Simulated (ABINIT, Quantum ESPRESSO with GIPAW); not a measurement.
# Si11B4O28: 17O MQMAS, from peak positions to sites

The model is an amorphous boron-doped silica of 43 atoms, Si11B4O28, relaxed by DFT; shifts by GIPAW (PBE, against liquid water), field gradients by PAW. The triple-quantum MAS spectrum is simulated at 20 T (115.5 MHz, spin 5/2), sheared, with both axes in ppm so that δ_F1 = δ_iso − (10/17) δ_QIS and the centre of gravity δ_F2 = δ_iso + δ_QIS.

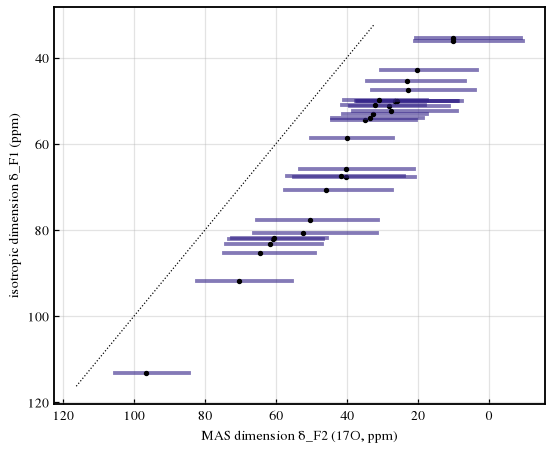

Each bar is the ridge of one atom, or of like atoms, drawn over its width; the dot is its centre of gravity, and the dotted line is δ_F1 = δ_F2.

```csv
ridge,atoms,δ_F1 (ppm),δ_F2 (ppm)
1,1,113.28,96.54
2,1,91.90,70.46
3,1,85.27,64.46
4,1,83.35,61.63
5,1,82.17,60.81
6,1,81.80,60.42
7,1,80.67,52.41
8,1,77.67,50.32
9,1,70.59,45.73
10,1,67.70,40.32
11,1,67.42,41.59
12,1,65.93,40.09
13,1,58.60,39.95
14,1,54.51,34.98
15,1,54.00,33.34
16,1,53.08,32.73
17,1,52.43,27.51
18,1,51.10,28.22
19,1,50.94,31.95
20,1,50.13,26.37
21,1,50.12,26.53
22,1,50.07,25.73
23,1,49.90,31.03
24,1,47.58,22.72
25,1,45.42,23.14
26,1,42.77,20.18
27,1,36.11,10.06
28,1,35.45,10.00
```

Q: What are the isotropic shift and the quadrupolar product behind each ridge?

δ_iso = (17 δ_F1 + 10 δ_F2) / 27 and δ_QIS = (17/27)(δ_F2 − δ_F1) = −6000 (P_Q/ν0)² ppm, with P_Q = |C_Q| (1 + η²/3)^½.

```csv
ridge,δ_iso (ppm),P_Q (MHz),surroundings in the model,mean bond (Å),bridge angle (°)
1,107.1,4.84,bridging B-O-B,1.384,115
2,84.0,5.48,bridging B-O-Si,1.512,130
3,77.6,5.40,bridging B-O-Si,1.510,136
4,75.3,5.51,bridging B-O-Si,1.500,132
5,74.3,5.47,bridging B-O-Si,1.499,134
6,73.9,5.47,bridging B-O-Si,1.503,126
7,70.2,6.29,bridging B-O-Si,1.521,155
8,67.5,6.19,bridging B-O-Si,1.486,159
9,61.4,5.90,bridging Si-O-Si,1.642,147
10,57.6,6.19,bridging B-O-Si,1.483,159
11,57.9,6.01,bridging B-O-Si,1.507,127
12,56.4,6.01,bridging B-O-Si,1.501,145
13,51.7,5.11,bridging Si-O-Si,1.646,122
14,47.3,5.23,bridging Si-O-Si,1.633,139
15,46.3,5.38,bridging Si-O-Si,1.647,126
16,45.5,5.34,bridging Si-O-Si,1.626,149
17,43.2,5.91,bridging Si-O-Si,1.633,173
18,42.6,5.66,bridging Si-O-Si,1.627,156
19,43.9,5.16,bridging Si-O-Si,1.627,138
20,41.3,5.77,bridging Si-O-Si,1.648,135
21,41.4,5.75,bridging Si-O-Si,1.643,149
22,41.1,5.84,bridging Si-O-Si,1.621,151
23,42.9,5.14,bridging Si-O-Si,1.631,133
24,38.4,5.90,bridging Si-O-Si,1.627,166
25,37.2,5.58,bridging Si-O-Si,1.642,135
26,34.4,5.62,bridging Si-O-Si,1.620,150
27,26.5,6.04,bridging Si-O-Si,1.615,178
28,26.0,5.97,bridging Si-O-Si,1.626,161
```

The last columns come from the model and can't be read from the spectrum alone. By surroundings the 17O shifts are bridging B-O-B: 107.1; bridging B-O-Si: 56.4 to 84.0; bridging Si-O-Si: 26.0 to 61.4 ppm. The shares of structural units belong to this one small cell, cooled at 100 K/ps, and are not those of a real glass. In tests on quartz and corundum these datasets gave field gradients at O and Al 7 to 9 % below those of a second PAW code. The response used a single k-point, (¼, ¼, ¼). In tests on three oxide cells of about 25 atoms that left errors of 1 to 3.5 ppm on Si and Al, under 1 ppm on B, Li and H and 5 to 12 ppm on O (r.m.s., against a shifted 2×2×2 mesh); other nuclei were not tested. Spans missed by up to 10 ppm on Si and Al and by tens of ppm on O, so none are given for anions. The reference line of 17O has a scatter of 5.2 ppm.

Measured cost of this study's runs, whether or not they are used above (PBE, Si11B4O28, 43 atoms), all on 4 MPI ranks of Arm Neoverse V2, shared host:

| program | run | k-mesh | cutoff | wall time |
| --- | --- | --- | --- | --- |
| Quantum ESPRESSO's pw.x | SCF | 1×1×1 | 50 Ry | 2.9 min |
| Quantum ESPRESSO's gipaw.x | NMR shieldings | 1×1×1 | 50 Ry | 18 min |

Each time is that of one step. Some steps read the files of earlier runs, which need not all be listed here.

[Logs are printed without paths, hosts, clocks, repeated set-up lines and the standing remarks that a program may print on its own settings, such as how far it seeks lower states.]

[Hosts, paths, dates, database ids (printed as entryN), source tags and the programs' standing remarks are cut or masked in the printed files.]

[Where a shifted k mesh is named, it is that of the shielding runs; field gradients and relaxations by the unnamed code can have run on the unshifted mesh.]

[This study's Quantum ESPRESSO runs used a patched development version (8.0dev).]
